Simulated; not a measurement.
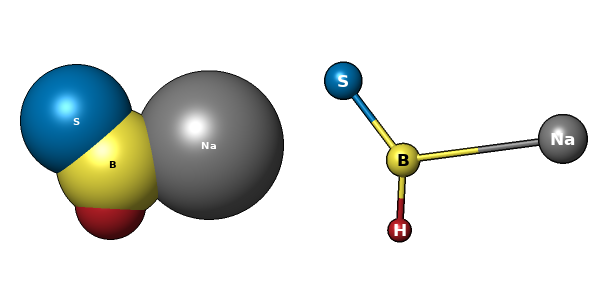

The picture comes from a calculation with the program.

Two views of one molecule.

Charge −1, singlet.

Question: Which formula does it have?

Answer: BHNaS(-), 4 atoms: 1 boron, 1 hydrogen, 1 sodium and 1 sulfur.

Question: How many sets of symmetry-equivalent atoms are there?

Answer: 4: 1 Na, 1 B, 1 S, 1 H.

Question: Count the bonded pairs by element.

Answer: 1 B–Na, 1 B–S, 1 B–H. Sticks follow a distance rule.

Run time: the run behind this (4 atoms in its input) took 49 s on 2 threads of Arm Neoverse V2. The host was shared, so the time is rough. The program was a development build.
